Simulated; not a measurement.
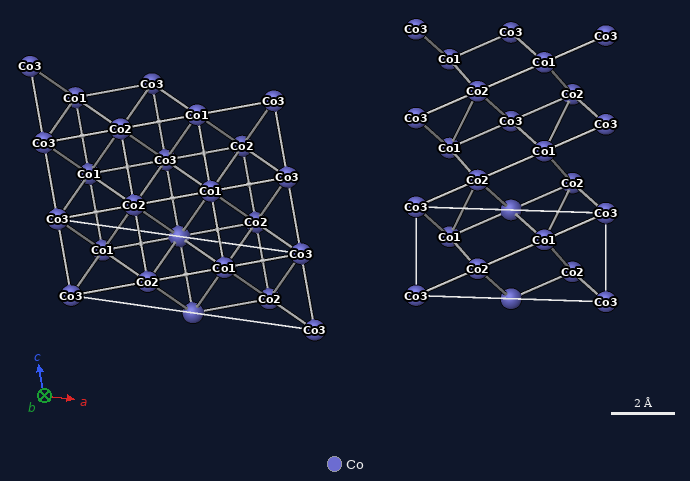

Two geometries of solid Co (built on the Te_12 type) (coarse preliminary run), drawn at one scale. One is the start of a relaxation, the other its converged end. A ball-and-stick model of the conventional cell (2 times the calculation's cell), repeated 1 × 1 × 3 with one cell outlined, seen along the b axis. Lengths and directions refer to the drawn axes.

Theory: DFT PBE, scalar-relativistic, plane waves, PAW. Set-up: plane-wave cutoff 420 eV; k-point mesh 6 × 6 × 6; occupations gaussian; smearing width 0.1 eV; collinear spin; cell and atoms relaxed; force threshold 0.04 eV/Å; at most 70 steps.

Which geometry has the lower energy?

The left one is the relaxed one. Case: Te type (C2/m, No. 12). The largest moves relative to the cell, 0.070 Å, are those of Co1 and Co2. Co1 goes along [−1 0 −1]. The drawn cell changes as follows: a 6.067 → 7.863 Å (+29.6 %), b 3.397 → 3.522 Å (+3.7 %), c 2.837 → 2.482 Å (−12.5 %), β 91.9° → 108.2°; the volume changes by +11.7 %. Among the contacts that change: Co1–Co1 2.837 → 2.482 Å, Co1–Co3 2.143 → 2.490 Å, Co1–Co2 2.176 → 2.486 Å, Co1–Co3 (another image) 2.223 → 2.486 Å. Among the angles between lasting bonds that change: Co1–Co3–Co2 74.5° → 60.1°, Co1–Co3–Co1 105.5° → 119.9°, Co1–Co3–Co1 99.7° → 90.2°. The space group (tolerance 0.01 Å) goes from C2/m (No. 12) to I4/mmm (No. 139). The energy falls by 765 meV per atom in 16 accepted moves (19 points after the start). The largest force component goes from 1.4 to 0.00013 eV/Å. The pressure goes from 57.30 to 0.07 GPa. The SCF was repeated 3 times at an unchanged geometry on a basis and grid sized afresh for the cell, which shifted the energy by 40.4 meV per atom at most. The run took about 3 core-minutes on a shared host.
